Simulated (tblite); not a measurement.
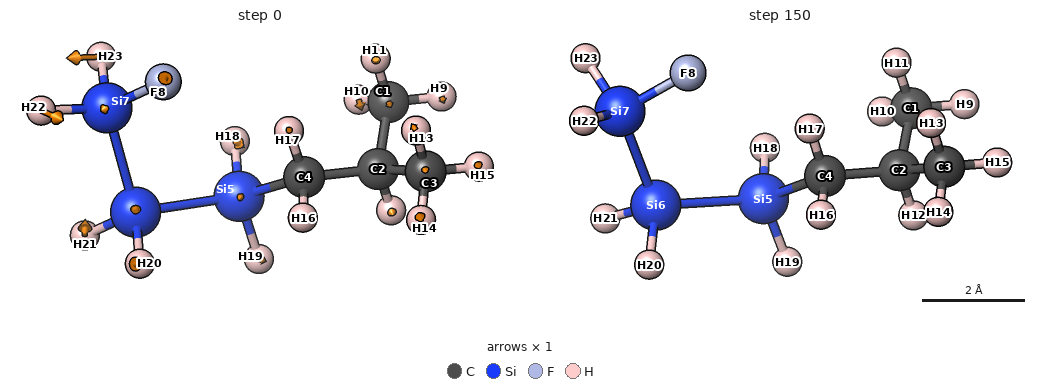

The structure of C₄H₁₅FSi₃ before (left) and after (right) a relaxation, at one scale. The orange arrows give the displacements, at their true length.

The picture is a ball-and-stick view, seen at a tilt.

These are results of GFN2-xTB geometry optimisation, gas phase in tblite, not measurements. 

### What changed between the two?

The energy falls by 5.24 kcal/mol in 150 geometry steps. The largest moves after the best rigid fit, 0.86 Å, are those of H22 and H23. By element the largest moves are H 0.86 Å, F 0.44 Å, Si 0.24 Å, C 0.15 Å. Near-neighbour distances that change, for instance: Si7–H23 1.496 → 1.461 Å, C4–Si5 1.877 → 1.905 Å, Si7–H22 1.485 → 1.461 Å, Si5–Si6 2.302 → 2.324 Å. Bond angles that change, for instance: Si5–Si6–Si7 104.8° → 116.0°, Si6–Si7–H22 111.0° → 119.1°, Si6–Si7–H23 111.1° → 117.4°. Among other motions, groups turn about Si6–Si7 by about 35°. The run took 1.4 s on 1 thread of Arm Neoverse V2, on a shared host.
